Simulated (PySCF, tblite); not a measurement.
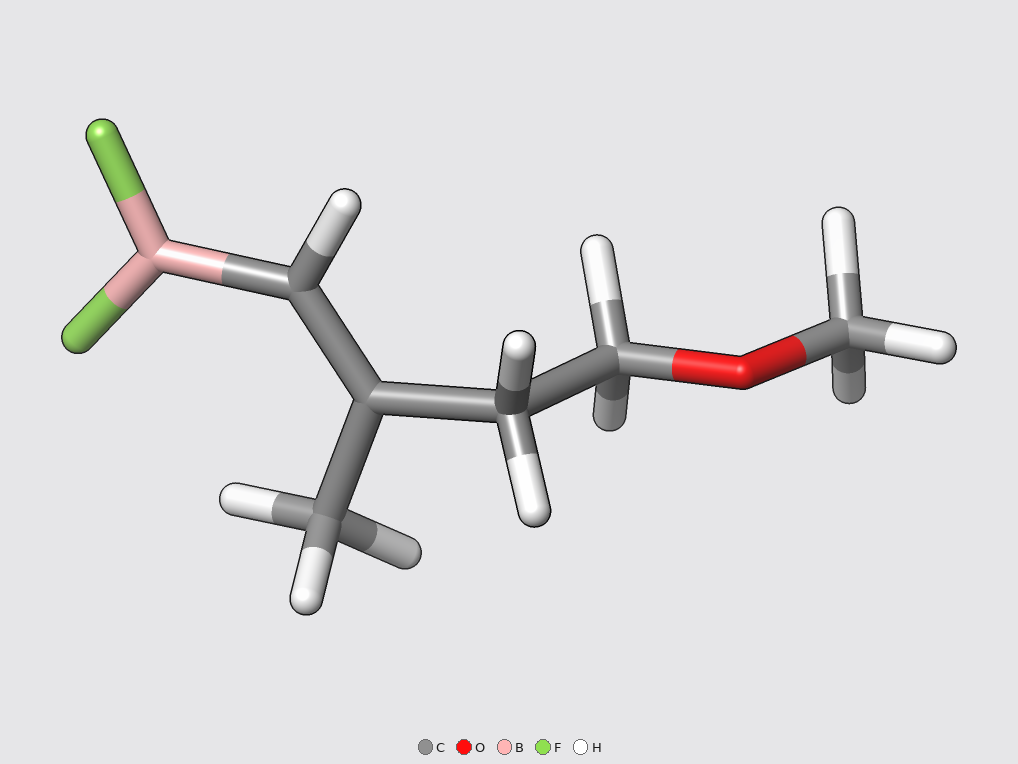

Rendered structure (stick style). Every bond is drawn as one stick, whatever its order.

Computed geometry: GFN2-xTB optimisation. A GFN2-xTB frequency run at this geometry shows a minimum.

What does the picture show?

It has 21 atoms: 6 carbon, 11 hydrogen, 1 boron, 2 fluorine and 1 oxygen (C₆H₁₁BF₂O). SMILES: `COCC/C(C)=C/B(F)F`. It has no ring. Among its groups: ether, alkene. The point group is C1. Coordination: 4 C tetrahedral; 1 O bent; 2 C trigonal planar; 1 B trigonal planar.

The parts below concern this one geometry. Atoms keep their numbers from picture to picture.

Geometry

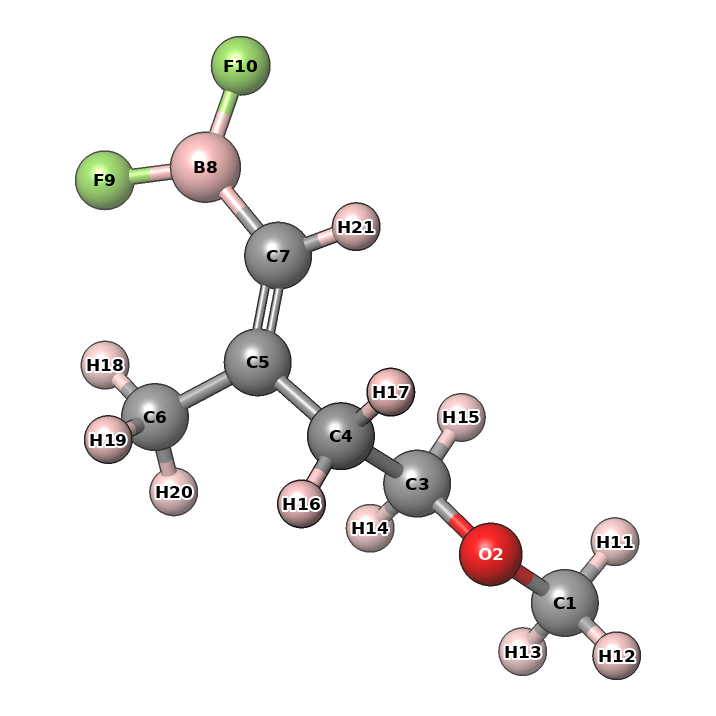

Atoms fade into the background with distance from the viewer. A GFN2-xTB frequency run at this geometry shows a minimum.

Find the stereocentres and stereogenic double bonds.

Double bonds: C5=C7.

Give the R/S and E/Z labels.

C5=C7: E.

Electronic properties

A GFN2-xTB frequency run at this geometry shows a minimum. Method: PBE0/pcSseg-1, gas phase (PySCF 2.14.0).

Estimate the LUMO energy (Kohn–Sham orbital).

−1.27 eV.

What is the HOMO energy (Kohn–Sham orbital)?

−7.59 eV.

Estimate the dipole moment.

2.86 D.

Quadrupole coupling

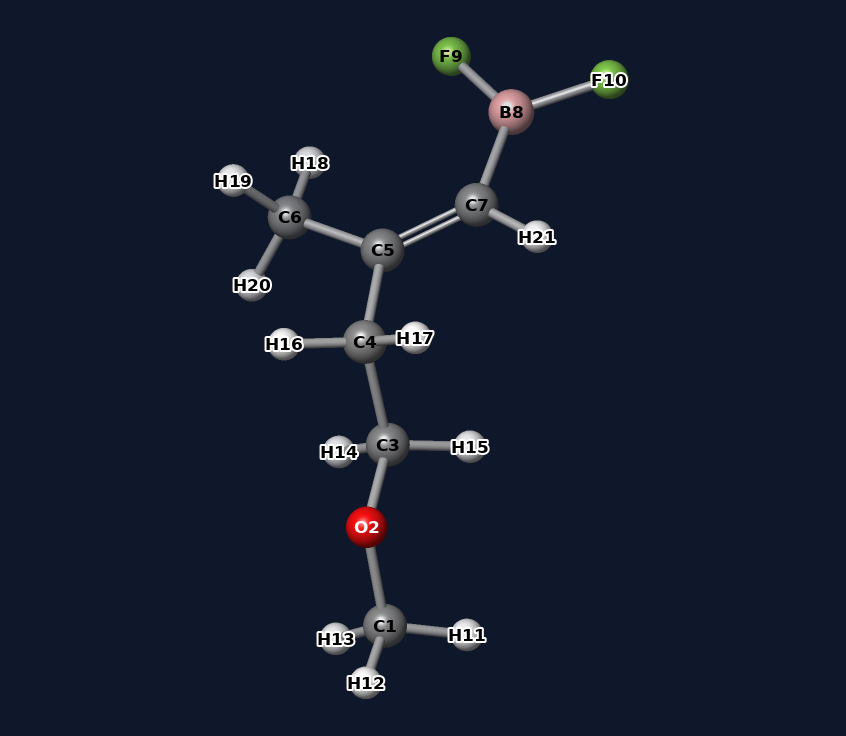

A GFN2-xTB frequency run at this geometry shows a minimum. Electric field gradients from the ground-state density, PBE0/pcSseg-1 (PySCF 2.14.0), non-relativistic apart from any core potentials.

Give the largest field-gradient component, the quadrupole coupling constant and the asymmetry for 17O at O2 (Q = −25.6 mb), 11B at B8 (Q = 40.59 mb).

| atom | V_zz (a.u.) | e²qQ/h (MHz) | η |
| --- | --- | --- | --- |
| O2 | −2.059 | 12.38 | 0.96 |
| B8 | 0.345 | 3.29 | 0.73 |

NMR shielding

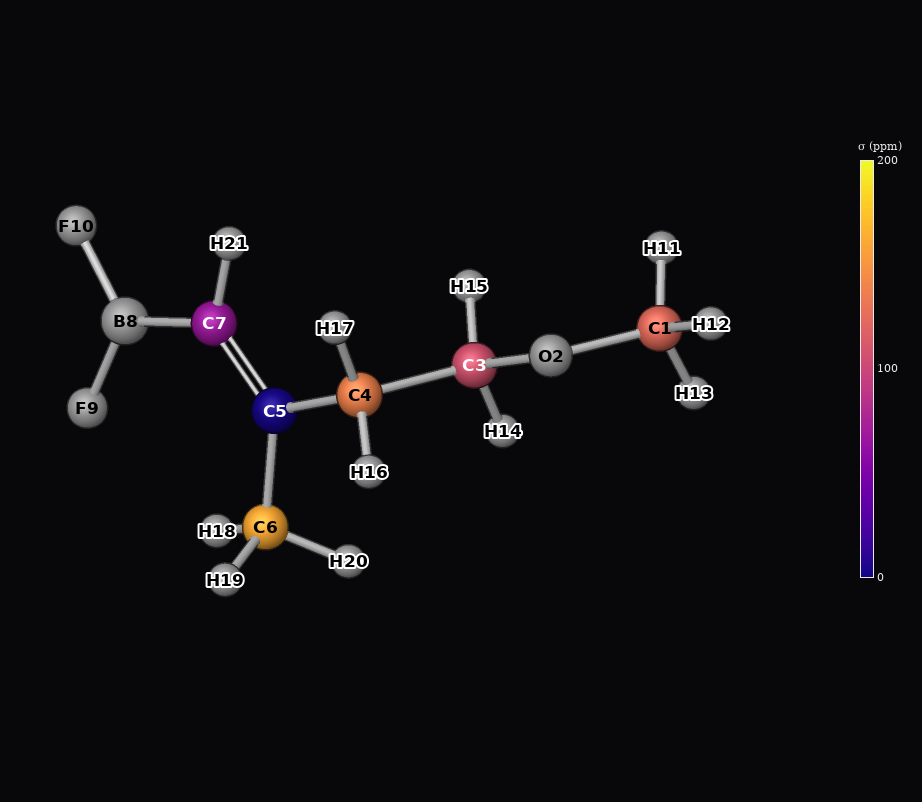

Atoms are coloured by their isotropic NMR shieldings (C only, the others grey). A GFN2-xTB frequency run at this geometry shows a minimum. Level of theory: GIAO PBE0/pcSseg-1 NMR shielding, non-relativistic, gas phase (PySCF 2.14.0).

Which C atom is the most shielded (lowest chemical shift)?

C6 (161.8 ppm).

Which C atom is the least shielded (highest chemical shift)?

C5 (3.0 ppm).

How wide is the range of C shifts?

158.8 ppm.

List the isotropic NMR shieldings of the C atoms.

```json
{"atom": "C1", "σ (ppm)": "125.5"}
{"atom": "C3", "σ (ppm)": "108.5"}
{"atom": "C4", "σ (ppm)": "139.3"}
{"atom": "C5", "σ (ppm)": "3.0"}
{"atom": "C6", "σ (ppm)": "161.8"}
{"atom": "C7", "σ (ppm)": "67.5"}
```

Bond orders

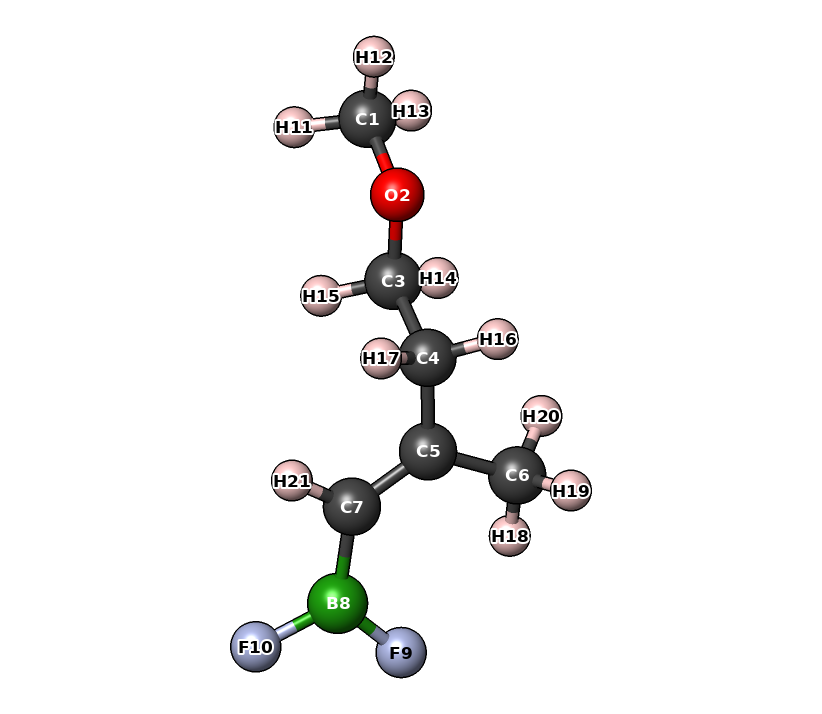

Every bond is drawn as one stick. A GFN2-xTB frequency run at this geometry shows a minimum. Computed with PBE0/pcSseg-1 (PySCF 2.14.0).

Which bond between heavy atoms has the highest Mayer bond order?

C5–C7, 1.79, at a length of 1.343 Å.

List the Mayer bond orders of C1–O2, O2–C3, C3–C4, C4–C5, C5–C6, C5–C7, C7–B8, B8–F9, B8–F10 (bonds between heavy atoms, one of each equivalent set).

| bond | Mayer order | length (Å) |
| --- | --- | --- |
| C1–O2 | 0.93 | 1.403 |
| O2–C3 | 0.92 | 1.408 |
| C3–C4 | 1.01 | 1.532 |
| C4–C5 | 1.04 | 1.502 |
| C5–C6 | 1.07 | 1.492 |
| C5–C7 | 1.79 | 1.343 |
| C7–B8 | 1.03 | 1.537 |
| B8–F9 | 1.08 | 1.326 |
| B8–F10 | 1.10 | 1.325 |

The geometry is semi-empirical. Around B such bond lengths and angles can be off by a tenth of an ångström or more and by several degrees, and values that hang on the shape move with them.

Wall-clock with 21 atoms in the input: PBE0/pcSseg-1 NMR shielding in PySCF, 43 s, on one thread of Arm Neoverse V1. Time covers all that its run computed. The hosts were shared with other jobs.
